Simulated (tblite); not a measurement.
**C2H7Cl2NSi2: geometry relaxation**

- system: C2H7Cl2NSi2
- method: GFN2-xTB geometry optimisation, gas phase (tblite 0.8.0)

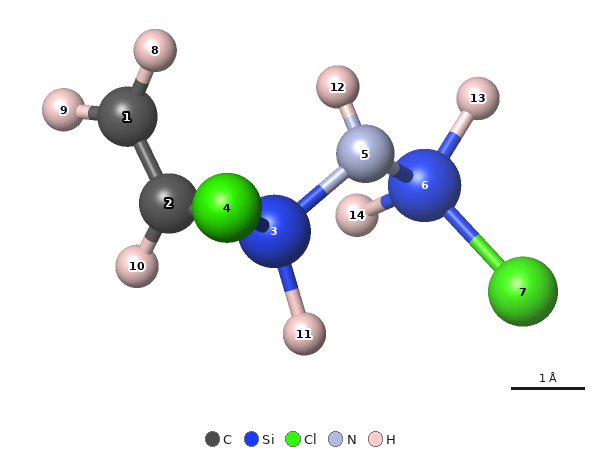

Figure 1. The structure as given in the input (ball-and-stick view, seen at a tilt; atoms are numbered from 1 in the order of the input). Bond lengths as drawn: Cl–Si 2.04 to 2.05 Å, C–C 1.35 Å, C–H 1.09 Å, C–Si 1.81 Å, H–N 1.01 Å, H–Si 1.48 to 1.49 Å and N–Si 1.68 to 1.69 Å.

The input
```
{"job": {"xc": "GFN2-xTB", "basis": "xTB", "kind": "relax"}, "charge": 0, "multiplicity": 1}
C      2.229000    -0.147900     0.586600
C      1.341300    -0.853500    -0.147000
Si     0.053800    -0.230500    -1.254400
Cl     1.132400     0.559600    -2.809600
N     -0.827500     1.014600    -0.521100
Si    -1.997100     0.400300     0.514800
Cl    -3.678300    -0.183500    -0.472800
H      2.259200     0.945900     0.573900
H      2.960800    -0.649100     1.213400
H      1.376800    -1.943000    -0.087000
H     -0.819400    -1.304800    -1.792500
H     -0.188100     1.610100    -0.020800
H     -2.375400     1.508000     1.431900
H     -1.468200    -0.726700     1.322200
```

The first line tells a small driver script what to run in tblite; the rest is the geometry in Å.

Run as:
```bash
OMP_NUM_THREADS=1 python <driver script> task.json out
```

The program's output
```
step      E/eV     max force
  0    -637.03459    2.973
  1    -637.25946    1.471
  2    -637.31637    0.880
  3    -637.34595    0.518
  4    -637.39856    0.764
  5    -637.43944    0.823
  6    -637.47057    0.526
  7    -637.49068    0.318
  8    -637.50677    0.418
  9    -637.52571    0.448
 10    -637.54320    0.353
 11    -637.55660    0.277
 12    -637.56657    0.287
 13    -637.57473    0.268
 14    -637.58170    0.204
 15    -637.58695    0.159
 16    -637.59064    0.148
 17    -637.59302    0.307
 18    -637.59549    0.153
 19    -637.59849    0.122
 20    -637.60361    0.159
 21    -637.60665    0.181
 22    -637.61172    0.159
 23    -637.61543    0.159
 24    -637.61910    0.147
 25    -637.62211    0.169
 26    -637.62454    0.127
 27    -637.62618    0.097
 28    -637.62747    0.085
 29    -637.62861    0.234
 30    -637.63045    0.178
 31    -637.63335    0.145
 32    -637.63887    0.127
 33    -637.64088    0.112
 34    -637.64210    0.072
 35    -637.64267    0.063
 36    -637.64348    0.086
 37    -637.64434    0.094
 38    -637.64509    0.061
 39    -637.64556    0.074
 40    -637.64596    0.075
 41    -637.64647    0.095
 42    -637.64712    0.104
 43    -637.64767    0.068
 44    -637.64800    0.046
 45    -637.64820    0.036
 46    -637.64820    0.036
 47    -637.64829    0.029
 48    -637.64848    0.044
 49    -637.64857    0.041
 50    -637.64872    0.036
 51    -637.64885    0.033
 52    -637.64898    0.032
 53    -637.64917    0.043
 54    -637.64936    0.047
 55    -637.64953    0.036
 56    -637.64971    0.033
 57    -637.64995    0.046
 58    -637.65026    0.061
 59    -637.65061    0.061
 60    -637.65092    0.041
 61    -637.65118    0.043
 62    -637.65142    0.043
 63    -637.65165    0.047
 64    -637.65186    0.038
 65    -637.65207    0.037
 66    -637.65231    0.046
 67    -637.65260    0.045
 68    -637.65291    0.047
 69    -637.65319    0.053
 70    -637.65346    0.057
 71    -637.65378    0.052
 72    -637.65412    0.050
 73    -637.65446    0.044
 74    -637.65480    0.049
 75    -637.65518    0.063
 76    -637.65559    0.077
 77    -637.65612    0.064
 78    -637.65684    0.058
 79    -637.65745    0.079
 80    -637.65849    0.107
 81    -637.65995    0.115
 82    -637.66167    0.102
 83    -637.66298    0.112
 84    -637.66369    0.140
 85    -637.66483    0.111
 86    -637.66604    0.093
 87    -637.66870    0.081
 88    -637.66958    0.072
 89    -637.67055    0.063
 90    -637.67121    0.063
 91    -637.67199    0.061
 92    -637.67261    0.065
 93    -637.67314    0.093
 94    -637.67390    0.107
 95    -637.67512    0.108
 96    -637.67647    0.090
 97    -637.67742    0.062
 98    -637.67797    0.038
 99    -637.67821    0.095
100    -637.67846    0.041
101    -637.67875    0.034
102    -637.67904    0.062
103    -637.67921    0.074
104    -637.67941    0.057
105    -637.67964    0.041
106    -637.67986    0.025
107    -637.67997    0.023
108    -637.68003    0.019
109    -637.68010    0.018
110    -637.68019    0.022
111    -637.68026    0.020
112    -637.68031    0.018
113    -637.68034    0.017
114    -637.68039    0.031
115    -637.68047    0.026
116    -637.68059    0.022
117    -637.68068    0.018
118    -637.68073    0.019
119    -637.68079    0.022
120    -637.68089    0.026
121    -637.68102    0.036
122    -637.68115    0.033
123    -637.68124    0.025
124    -637.68131    0.021
125    -637.68142    0.027
126    -637.68161    0.053
127    -637.68195    0.081
128    -637.68247    0.095
129    -637.68310    0.081
130    -637.68381    0.053
131    -637.68452    0.068
132    -637.68521    0.082
133    -637.68594    0.093
134    -637.68220    0.303
135    -637.68673    0.059
136    -637.68704    0.074
137    -637.68762    0.066
138    -637.68823    0.068
139    -637.68865    0.082
140    -637.68958    0.070
141    -637.69028    0.091
142    -637.69129    0.069
143    -637.69212    0.116
144    -637.69289    0.091
145    -637.69246    0.210
146    -637.69396    0.114
147    -637.69451    0.055
148    -637.69550    0.048
149    -637.69593    0.219
150    -637.69687    0.063
151    -637.69730    0.064
152    -637.69643    0.274
153    -637.69868    0.063
154    -637.69910    0.043
155    -637.69944    0.108
156    -637.69964    0.039
157    -637.69972    0.023
158    -637.69988    0.023
159    -637.70002    0.026
160    -637.70038    0.043
161    -637.70070    0.056
162    -637.70105    0.045
163    -637.70133    0.034
164    -637.70151    0.072
165    -637.70166    0.053
166    -637.70185    0.054
167    -637.70212    0.049
168    -637.70237    0.066
169    -637.70280    0.049
170    -637.70285    0.097
171    -637.70343    0.086
172    -637.70374    0.042
173    -637.70396    0.051
174    -637.70426    0.056
175    -637.70492    0.050
176    -637.70529    0.065
177    -637.70597    0.055
178    -637.70679    0.080
179    -637.70638    0.174
180    -637.70805    0.101
181    -637.70857    0.057
182    -637.70926    0.065
183    -637.71064    0.113
184    -637.71128    0.099
185    -637.71290    0.116
186    -637.71511    0.124
187    -637.71131    0.322
188    -637.71749    0.119
189    -637.71877    0.119
190    -637.72095    0.102
191    -637.72205    0.107
192    -637.72337    0.079
193    -637.72468    0.064
194    -637.72656    0.108
195    -637.72734    0.090
196    -637.72796    0.081
197    -637.72873    0.060
198    -637.72938    0.053
199    -637.73018    0.048
200    -637.73042    0.035
201    -637.73074    0.031
202    -637.73087    0.040
203    -637.73102    0.031
204    -637.73116    0.026
205    -637.73128    0.025
206    -637.73137    0.028
207    -637.73152    0.030
208    -637.73173    0.037
209    -637.73199    0.040
210    -637.73221    0.034
211    -637.73236    0.030
212    -637.73248    0.026
213    -637.73260    0.024
214    -637.73272    0.028
215    -637.73283    0.028
216    -637.73293    0.023
217    -637.73300    0.018
218    -637.73304    0.015
219    -637.73308    0.017
220    -637.73313    0.016
221    -637.73316    0.017
222    -637.73319    0.015
223    -637.73322    0.015
224    -637.73325    0.016
225    -637.73328    0.016
226    -637.73331    0.013
227    -637.73333    0.012
228    -637.73335    0.014
229    -637.73337    0.013
230    -637.73340    0.016
231    -637.73343    0.015
232    -637.73346    0.018
233    -637.73349    0.020
234    -637.73354    0.020
235    -637.73358    0.022
236    -637.73362    0.014
237    -637.73365    0.020
238    -637.73368    0.020
239    -637.73373    0.023
240    -637.73380    0.028
241    -637.73386    0.023
242    -637.73393    0.033
243    -637.73401    0.032
244    -637.73410    0.021
245    -637.73419    0.022
246    -637.73427    0.023
247    -637.73435    0.023
248    -637.73445    0.032
249    -637.73457    0.035
250    -637.73472    0.039
251    -637.73488    0.030
252    -637.73502    0.029
253    -637.73514    0.027
254    -637.73524    0.026
255    -637.73534    0.027
256    -637.73540    0.039
257    -637.73550    0.036
258    -637.73560    0.031
259    -637.73570    0.026
260    -637.73576    0.022
261    -637.73581    0.026
262    -637.73586    0.023
263    -637.73590    0.013
264    -637.73594    0.011
265    -637.73596    0.013
266    -637.73598    0.014
267    -637.73601    0.015
268    -637.73605    0.016
269    -637.73609    0.011
270    -637.73611    0.010
271    -637.73612    0.009
272    -637.73613    0.009
273    -637.73614    0.007
274    -637.73614    0.004
```

Trajectory as extended XYZ (Å, eV, eV/Å), 8 of the 12 frames kept, from step=0 to step=274
```
14
Properties=species:S:1:pos:R:3:forces:R:3 step=0 energy=-637.03459
C     2.2290   -0.1479    0.5866   -0.7630  -0.5100  -0.6140
C     1.3413   -0.8535   -0.1470    2.0140  -0.5080   1.9450
Si    0.0538   -0.2305   -1.2544    0.1220  -0.5140  -2.9180
Cl    1.1324    0.5596   -2.8096   -0.3360  -0.0040   0.1240
N    -0.8275    1.0146   -0.5211    0.4320   1.0000  -0.2220
Si   -1.9971    0.4003    0.5148   -2.2720  -0.3150   1.8910
Cl   -3.6783   -0.1835   -0.4728    0.7160   0.1680   0.2410
H     2.2592    0.9459    0.5739   -0.0330  -0.5550  -0.0090
H     2.9608   -0.6491    1.2134   -0.1510   0.2190  -0.1560
H     1.3768   -1.9430   -0.0870    0.2580   0.2240   0.1730
H    -0.8194   -1.3048   -1.7925    0.2440   0.4260   0.1970
H    -0.1881    1.6101   -0.0208   -0.0700   0.5220  -0.1220
H    -2.3754    1.5080    1.4319    0.1220  -0.3160  -0.3390
H    -1.4682   -0.7267    1.3222   -0.2840   0.1650  -0.1920
14
Properties=species:S:1:pos:R:3:forces:R:3 step=49 energy=-637.64857
C     2.3478   -0.2974    0.5990   -0.0090  -0.0070  -0.0140
C     1.5296   -1.0089   -0.1631    0.0120   0.0160   0.0290
Si    0.1965   -0.2650   -1.2744    0.0220   0.0320   0.0120
Cl    1.0729    0.8850   -2.6870    0.0000   0.0040  -0.0030
N    -0.8298    0.8169   -0.3873    0.0000   0.0130   0.0060
Si   -2.1439    0.4700    0.6813    0.0040  -0.0020  -0.0130
Cl   -3.7455   -0.1516   -0.3594    0.0150  -0.0100   0.0020
H     2.2961    0.7792    0.6334   -0.0070  -0.0050   0.0100
H     3.1094   -0.7501    1.2163   -0.0140   0.0000  -0.0070
H     1.6387   -2.0859   -0.1596   -0.0150  -0.0160  -0.0080
H    -0.5987   -1.2998   -1.9228   -0.0190  -0.0210  -0.0040
H    -0.6620    1.7956   -0.5575   -0.0060   0.0020  -0.0190
H    -2.4662    1.7242    1.3490    0.0040  -0.0040   0.0040
H    -1.7456   -0.6127    1.5700    0.0140   0.0000   0.0050
14
Properties=species:S:1:pos:R:3:forces:R:3 step=74 energy=-637.65480
C     2.2991   -0.3260    0.6420    0.0080  -0.0090  -0.0200
C     1.4918   -1.0054   -0.1601   -0.0250   0.0170   0.0290
Si    0.1952   -0.2271   -1.2905    0.0380   0.0170  -0.0250
Cl    1.0938    0.8879   -2.7176   -0.0020   0.0060   0.0240
N    -0.8070    0.8775   -0.4045   -0.0030  -0.0010  -0.0380
Si   -2.0779    0.4736    0.6949    0.0180   0.0040   0.0000
Cl   -3.6593   -0.2626   -0.3013   -0.0130  -0.0160   0.0130
H     2.2697    0.7506    0.7049   -0.0390  -0.0200  -0.0170
H     3.0364   -0.8067    1.2677   -0.0170  -0.0160  -0.0050
H     1.5771   -2.0856   -0.1794    0.0130   0.0230   0.0010
H    -0.6165   -1.2500   -1.9457    0.0210  -0.0110   0.0010
H    -0.7691    1.8376   -0.7083   -0.0030  -0.0080   0.0120
H    -2.4710    1.7033    1.3652    0.0100   0.0350   0.0000
H    -1.5630   -0.5676    1.5704   -0.0050  -0.0210   0.0250
14
Properties=species:S:1:pos:R:3:forces:R:3 step=124 energy=-637.68131
C     2.0198   -0.4212    0.7559    0.0020  -0.0030   0.0010
C     1.3595   -1.0333   -0.2156    0.0130   0.0020  -0.0010
Si    0.2364   -0.1582   -1.4487   -0.0090   0.0060  -0.0060
Cl    1.3157    1.0638   -2.6437   -0.0150   0.0010  -0.0060
N    -0.8494    0.8845   -0.5894    0.0030   0.0090   0.0190
Si   -1.8439    0.5183    0.7779   -0.0060  -0.0080   0.0020
Cl   -3.3863   -0.6467    0.2267   -0.0120  -0.0080   0.0030
H     1.9410    0.6436    0.9083   -0.0070  -0.0110   0.0020
H     2.6685   -0.9480    1.4398   -0.0130   0.0000  -0.0060
H     1.4793   -2.1036   -0.3258    0.0060  -0.0060   0.0000
H    -0.4794   -1.1138   -2.2940    0.0180  -0.0060   0.0060
H    -1.0637    1.7523   -1.0557    0.0180   0.0040   0.0000
H    -2.3511    1.7940    1.2648   -0.0060   0.0050  -0.0030
H    -1.0471   -0.2321    1.7373    0.0090   0.0150  -0.0120
14
Properties=species:S:1:pos:R:3:forces:R:3 step=149 energy=-637.69593
C     1.9031   -0.5480    0.8075   -0.0960  -0.0430  -0.0690
C     1.4793   -1.0245   -0.3558    0.0350   0.0210   0.0700
Si    0.1930   -0.1912   -1.4521   -0.0330   0.0340  -0.0280
Cl    1.1368    0.9341   -2.8471   -0.0270  -0.0200   0.0110
N    -0.7757    0.9312   -0.5488   -0.0130   0.1970  -0.0410
Si   -1.8464    0.6311    0.7778    0.0120  -0.0170   0.0160
Cl   -3.0698   -0.8822    0.2863    0.0270   0.0210   0.0140
H     1.5115    0.3690    1.2239    0.0170  -0.0650  -0.0630
H     2.6448   -1.0540    1.4049    0.0470  -0.0090   0.0010
H     1.9091   -1.9497   -0.7280   -0.0160   0.0690   0.0680
H    -0.6630   -1.1663   -2.1284    0.0490   0.0300   0.0260
H    -0.7049    1.8968   -0.8438   -0.0150  -0.2060   0.0730
H    -2.6238    1.8504    0.9833    0.0580  -0.0460  -0.0260
H    -1.0946    0.2029    1.9581   -0.0460   0.0320  -0.0510
14
Properties=species:S:1:pos:R:3:forces:R:3 step=199 energy=-637.73018
C     1.6763   -0.9679    0.8339    0.0100   0.0130   0.0250
C     1.5703   -0.9537   -0.4855    0.0020  -0.0260  -0.0030
Si    0.1852   -0.1371   -1.4637    0.0310   0.0070  -0.0070
Cl    1.0242    0.9428   -2.9560    0.0040   0.0000  -0.0220
N    -0.7116    1.0235   -0.5366   -0.0070   0.0310  -0.0210
Si   -1.8047    0.8443    0.7895    0.0000   0.0320   0.0030
Cl   -2.2387   -1.1017    0.9453    0.0110  -0.0100   0.0030
H     0.9480   -0.4845    1.4661   -0.0090   0.0060  -0.0250
H     2.4913   -1.4563    1.3457    0.0010  -0.0110  -0.0030
H     2.3312   -1.4600   -1.0698    0.0020   0.0060   0.0310
H    -0.7268   -1.1173   -2.0413   -0.0300  -0.0170  -0.0330
H    -0.5554    1.9821   -0.8074   -0.0020  -0.0140   0.0230
H    -3.0151    1.6015    0.4844   -0.0120  -0.0110   0.0160
H    -1.1748    1.2840    2.0334    0.0000  -0.0050   0.0120
14
Properties=species:S:1:pos:R:3:forces:R:3 step=224 energy=-637.73325
C     1.6316   -0.9525    0.8424    0.0020   0.0060   0.0050
C     1.5351   -0.9687   -0.4779    0.0060  -0.0120   0.0030
Si    0.1877   -0.1271   -1.4894    0.0150   0.0020   0.0040
Cl    1.0728    0.9569   -2.9533   -0.0060   0.0000   0.0040
N    -0.7241    1.0283   -0.5669   -0.0010   0.0040  -0.0010
Si   -1.7627    0.8372    0.8019    0.0070  -0.0060   0.0080
Cl   -2.1544   -1.1184    0.9695    0.0040  -0.0040   0.0010
H     0.9156   -0.4279    1.4550    0.0020   0.0020  -0.0080
H     2.4235   -1.4593    1.3724   -0.0040   0.0010  -0.0030
H     2.2856   -1.5154   -1.0381   -0.0070   0.0010  -0.0020
H    -0.7178   -1.0909   -2.1096   -0.0080   0.0030  -0.0030
H    -0.5940    1.9871   -0.8487   -0.0010  -0.0060   0.0060
H    -3.0016    1.5669    0.5539   -0.0040   0.0050  -0.0090
H    -1.0981    1.2833    2.0266   -0.0040   0.0020  -0.0050
14
Properties=species:S:1:pos:R:3:forces:R:3 step=274 energy=-637.73614
C     1.6591   -0.8994    0.8246    0.0000  -0.0010   0.0000
C     1.4655   -1.0421   -0.4772    0.0000   0.0020  -0.0020
Si    0.1915   -0.1032   -1.4967   -0.0030  -0.0020  -0.0010
Cl    1.1506    1.0177   -2.8836   -0.0010   0.0000   0.0010
N    -0.7012    1.0372   -0.5381   -0.0020  -0.0010   0.0020
Si   -1.7712    0.8081    0.8004   -0.0020  -0.0010   0.0010
Cl   -2.0207   -1.1662    1.0126    0.0010   0.0000   0.0010
H     1.0726   -0.2079    1.4085    0.0020   0.0010   0.0010
H     2.4030   -1.4631    1.3661   -0.0020  -0.0010   0.0030
H     2.0826   -1.7535   -1.0137    0.0020   0.0000   0.0000
H    -0.7286   -1.0036   -2.1882    0.0010   0.0020   0.0000
H    -0.5736    2.0019   -0.7990    0.0020   0.0020  -0.0020
H    -3.0566    1.4311    0.4982    0.0010   0.0010   0.0000
H    -1.1739    1.3424    2.0238    0.0000  -0.0010  -0.0030
```

Summary

```json
{"quantity": "outcome", "value": "converged"}
{"quantity": "total energy", "value": "−637.7361 eV"}
{"quantity": "hardware", "value": "1 CPU thread, shared host"}
{"quantity": "wall time", "value": "3.1 s"}
{"quantity": "peak memory", "value": "0.2 GiB"}
```

Hardware used: one thread of Intel Xeon at 2.8 GHz. The machine was shared with other jobs.
